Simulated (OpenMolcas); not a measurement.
# C2H6B: single-point calculation (part 1 of 3)

C2H6B, multiplicity 2, computed with CASSCF/ANO-RCC-VDZP, DKH2 (OpenMolcas 26.06).

The geometry comes from this level: PBE0-D4/def2-TZVP.

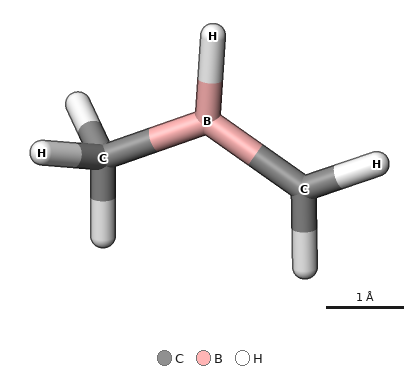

Fig. 1: The input geometry (stick view, seen at a tilt).

Input:
```
&gateway
 coord=struct.xyz
 basis=ANO-RCC-MB
 group=NoSym

&seward

&rasscf
 fileorb=$CurrDir/step1.RasOrb
 alter=2
 1 8 11
 1 13 15
 spin=2
 nactel=3 0 0
 inactive=10
 ras2=3
 orblisting=Nothing
>>> COPY $Project.RunFile RUNFIL1
>>> COPY $Project.RasOrb INPORB

&gateway
 coord=struct.xyz
 basis=ANO-RCC-VDZP
 group=NoSym
 ricd

&seward
>>> COPY $Project.RunFile RUNFIL2

&expbas

&rasscf
 fileorb=$Project.ExpOrb
 spin=2
 nactel=3 0 0
 inactive=10
 ras2=3
 orblisting=Nothing
```

File struct.xyz:
```
9

C     -0.840100     0.743300    -1.023500
B      0.191800     0.540800     0.089100
C      0.525000    -0.860100     0.691800
H     -1.406600    -0.078400    -1.457800
H     -1.074500     1.714900    -1.450600
H      0.769100     1.506600     0.513000
H     -0.036500    -1.695300     0.267500
H      1.596100    -1.069200     0.576400
H      0.364200    -0.849200     1.777100
```

Launched with:
```bash
export MOLCAS_MEM=1860
pymolcas step2.input > step2.log
```

The program's output:
```
--- Start Module: gateway ---

                                              &GATEWAY

                       available to each process: 1.9 GB of memory, 1 thread

++    Symmetry information:
      ---------------------

                    Character Table for C1

                             E
                    a        1  x, y, xy, Rz, z, xz, Ry, yz, Rx, I
--

++    Basis set information:
      ----------------------

      Basis set label: C.ANO-RCC...2S1P.

      Electronic valence basis set:
      ------------------
      Associated Effective Charge   6.000000 au
      Associated Actual Charge      6.000000 au
      Nuclear Model: Point charge

      Shell  nPrim  nBasis  Cartesian Spherical Contaminant
         s      14       2        X
         p       9       1        X

      Basis set label: B.ANO-RCC...2S1P.

      Electronic valence basis set:
      ------------------
      Associated Effective Charge   5.000000 au
      Associated Actual Charge      5.000000 au
      Nuclear Model: Point charge

      Shell  nPrim  nBasis  Cartesian Spherical Contaminant
         s      14       2        X
         p       9       1        X

      Basis set label: C.ANO-RCC...2S1P.

      Electronic valence basis set:
      ------------------
      Associated Effective Charge   6.000000 au
      Associated Actual Charge      6.000000 au
      Nuclear Model: Point charge

      Shell  nPrim  nBasis  Cartesian Spherical Contaminant
         s      14       2        X
         p       9       1        X

      Basis set label: H.ANO-RCC...1S.

      Electronic valence basis set:
      ------------------
      Associated Effective Charge   1.000000 au
      Associated Actual Charge      1.000000 au
      Nuclear Model: Point charge

      Shell  nPrim  nBasis  Cartesian Spherical Contaminant
         s       8       1        X
--

++    Molecular structure info:
      -------------------------

                    ************************************************
                    **** Cartesian Coordinates / bohr, angstrom ****
                    ************************************************

     Center  Label                x              y              z                     x              y              z
        1      C1              -1.587559       1.404633      -1.934135             -0.840100       0.743300      -1.023500
        2      B2               0.362449       1.021964       0.168375              0.191800       0.540800       0.089100
        3      C3               0.992106      -1.625353       1.307313              0.525000      -0.860100       0.691800
        4      H4              -2.658089      -0.148155      -2.754843             -1.406600      -0.078400      -1.457800
        5      H5              -2.030511       3.240691      -2.741237             -1.074500       1.714900      -1.450600
        6      H6               1.453388       2.847061       0.969430              0.769100       1.506600       0.513000
        7      H7              -0.068975      -3.203653       0.505502             -0.036500      -1.695300       0.267500
        8      H8               3.016192      -2.020495       1.089238              1.596100      -1.069200       0.576400
        9      H9               0.688238      -1.604755       3.358232              0.364200      -0.849200       1.777100

                    ***************************************
                    *    InterNuclear Distances / bohr    *
                    ***************************************

               1 C1            2 B2            3 C3            4 H4            5 H5            6 H6
    1 C1       0.000000
    2 B2       2.893011        0.000000
    3 C3       5.132492        2.949904        0.000000
    4 H4       2.056878        4.363259        5.657486        0.000000
    5 H5       2.053954        4.372053        7.014653        3.446493        0.000000
    6 H6       4.445070        2.272183        4.508818        6.304424        5.105051        0.000000
    7 H7       5.430859        4.260941        2.063934        5.164245        7.477868        6.256513
    8 H8       6.485893        4.140881        2.073793        7.104933        8.235401        5.113689
    9 H9       6.499602        4.144995        2.073411        7.119640        8.250665        5.109844

               7 H7            8 H8            9 H9
    7 H7       0.000000
    8 H8       3.355423        0.000000
    9 H9       3.356772        3.277277        0.000000

                    *******************************************
                    *    InterNuclear Distances / angstrom    *
                    *******************************************

               1 C1            2 B2            3 C3            4 H4            5 H5            6 H6
    1 C1       0.000000
    2 B2       1.530916        0.000000
    3 C3       2.715998        1.561022        0.000000
    4 H4       1.088453        2.308937        2.993813        0.000000
    5 H5       1.086906        2.313591        3.711994        1.823806        0.000000
    6 H6       2.352230        1.202388        2.385964        3.336158        2.701476        0.000000
    7 H7       2.873887        2.254793        1.092187        2.732801        3.957117        3.310804
    8 H8       3.432187        2.191260        1.097404        3.759769        4.357986        2.706048
    9 H9       3.439441        2.193437        1.097202        3.767551        4.366064        2.704013

               7 H7            8 H8            9 H9
    7 H7       0.000000
    8 H8       1.775613        0.000000
    9 H9       1.776327        1.734260        0.000000

                    **************************************
                    *    Valence Bond Angles / degree    *
                    **************************************
                          Atom centers                 Phi
                      2 B2       1 C1       4 H4       122.75
                      2 B2       1 C1       5 H5       123.31
                      4 H4       1 C1       5 H5       113.94
                      1 C1       2 B2       3 C3       122.90
                      1 C1       2 B2       6 H6       118.27
                      3 C3       2 B2       6 H6       118.83
                      2 B2       3 C3       7 H7       115.25
                      2 B2       3 C3       8 H8       109.80
                      2 B2       3 C3       9 H9       109.98
                      7 H7       3 C3       8 H8       108.37
                      7 H7       3 C3       9 H9       108.45
                      8 H8       3 C3       9 H9       104.42

           ***************************************************************
           *              Valence Dihedral Angles / degree               *
           ***************************************************************
                    Atom centers                       Phi1     Phi2     Theta
           4 H4       1 C1       2 B2       6 H6        122.75   118.27  -179.79
           5 H5       1 C1       2 B2       6 H6        123.31   118.27     0.18
           3 C3       2 B2       1 C1       4 H4        122.90   122.75     0.28
           3 C3       2 B2       1 C1       5 H5        122.90   123.31  -179.76
           1 C1       2 B2       3 C3       7 H7        122.90   115.25    -0.35
           1 C1       2 B2       3 C3       8 H8        122.90   109.80   122.35
           1 C1       2 B2       3 C3       9 H9        122.90   109.98  -123.30
           6 H6       2 B2       3 C3       7 H7        118.83   115.25   179.72
           6 H6       2 B2       3 C3       8 H8        118.83   109.80   -57.58
           6 H6       2 B2       3 C3       9 H9        118.83   109.98    56.77
--

            Nuclear Potential Energy             60.66084640 au

--- Stop Module: gateway /rc=_RC_ALL_IS_WELL_ ---

--- Start Module: seward ---

                                              &SEWARD

                       available to each process: 1.9 GB of memory, 1 thread

               SEWARD will generate:
                  Multipole Moment integrals up to order  2
                  Kinetic Energy integrals
                  Nuclear Attraction integrals (point charge)
                  One-Electron Hamiltonian integrals
                  Velocity integrals
                  Relativistic Douglas-Kroll-Hess integrals:
                    - Parametrization         : EXP
                    - DKH order of Hamiltonian: 2
                    - DKH order of Properties : 0
                         - multipole moment operators
                         - electric potential operators
                         - contact operators
                  Orbital angular momentum around ( -0.0670   0.1877  -0.1276 )
                  Velocity quadrupole around ( -0.0670   0.1877  -0.1276 )
                  Atomic mean-field integrals
                  Two-Electron Repulsion integrals

                   Integrals are discarded if absolute value <: 1.00E-14
                   Integral cutoff threshold is set to       <: 1.00E-16

            Nuclear Potential Energy             60.66084640 au

      Basis set specifications :
      Symmetry species         a
      Basis functions           21

--- Stop Module: seward /rc=_RC_ALL_IS_WELL_ ---
--- Module seward spent 1 second ---

--- Start Module: rasscf ---

                                              &RASSCF

                       available to each process: 1.9 GB of memory, 1 thread

      Header of the ONEINT file:
      --------------------------

      OrdInt status: non-squared

      Cartesian coordinates in angstrom:
      -----------------------------------------------------
      No.  Label        X            Y            Z
      -----------------------------------------------------
       1   C1        -0.84010000   0.74330000  -1.02350000
       2   B2         0.19180000   0.54080000   0.08910000
       3   C3         0.52500000  -0.86010000   0.69180000
       4   H4        -1.40660000  -0.07840000  -1.45780000
       5   H5        -1.07450000   1.71490000  -1.45060000
       6   H6         0.76910000   1.50660000   0.51300000
       7   H7        -0.03650000  -1.69530000   0.26750000
       8   H8         1.59610000  -1.06920000   0.57640000
       9   H9         0.36420000  -0.84920000   1.77710000
      -----------------------------------------------------
      Nuclear repulsion energy =   60.66084640

++    Wave function specifications:
      -----------------------------

      Number of closed shell electrons          20
      Number of electrons in active shells       3
      Max number of holes in RAS1 space          0
      Max nr of electrons in RAS3 space          0
      Number of inactive orbitals               10
      Number of active orbitals                  3
      Number of secondary orbitals               8
      Spin quantum number                      0.5
      State symmetry                             1
--

++    Orbital specifications:
      -----------------------

      Symmetry species                           1
                                                 a
      Frozen orbitals                            0
      Inactive orbitals                         10
      Active orbitals                            3
      RAS1 orbitals                              0
      RAS2 orbitals                              3
      RAS3 orbitals                              0
      Secondary orbitals                         8
      Deleted orbitals                           0
      Number of basis functions                 21
--

++    CI expansion specifications:
      ----------------------------

      Number of CSFs                             8
      Number of determinants                     9
      Number of root(s) required                 1
      Root chosen for geometry opt.              1
      CI root used                               1

      highest root included in the CI            1
      max. size of the explicit Hamiltonian      8
--

++    Optimization specifications:
      ----------------------------

      RASSCF algorithm: Conventional
      Maximum number of macro iterations       200
      Maximum number of SX iterations          100
      Threshold for RASSCF energy            1.000E-08
      Threshold for max MO rotation          1.000E-01
      Threshold for max BLB element          1.000E-04
      Level shift parameter                  5.000E-01
      Make Quasi-Newton update
--

      The MO-coefficients are taken from the file:
      step1.RasOrb
      Title: RASSCF canonical orbitals for CASPT2

      Total molecular charge    0.00

      Molecular orbitals exchanged:
        In symmetry  1 :   8  11
        In symmetry  1 :  13  15

      ************************************************************************************************************************
      *                                            Wave function control section                                             *
      ************************************************************************************************************************

                                         RASSCF iterations: Energy and convergence statistics
                                         ----------------------------------------------------
```

The OpenMolcas run behind this (9 atoms in its input) took 7.2 s of wall time on one thread of Intel Xeon 6975P-C (Granite Rapids). The host was shared with other jobs.
